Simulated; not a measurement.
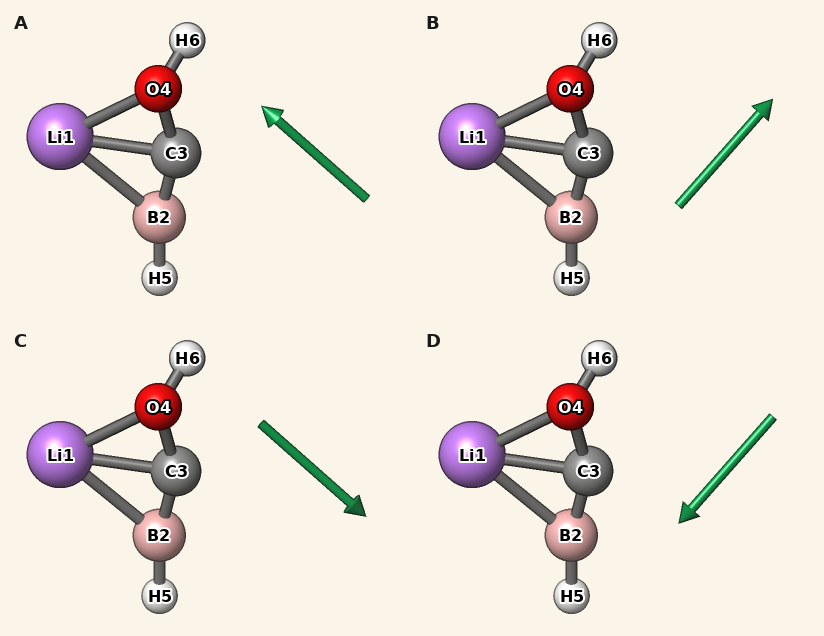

The same molecule four times, each with an arrow. The geometry was computed by an optimisation with PBE-D4/def2-SVP. No frequency run is at hand to confirm it as a minimum. Method: RKS PBE-D4/def2-SVP.

### Which arrow points along the dipole moment, from the negative to the positive end?

A. The dipole moment is 6.06 D; it points from the side of H5 to the side of Li1 (the outermost atoms at the two ends).

The run behind this (6 atoms in its input) took 66 s (wall time) on 2 threads of Arm Neoverse N1. The host was shared, so the time is rough. The program was a development build.
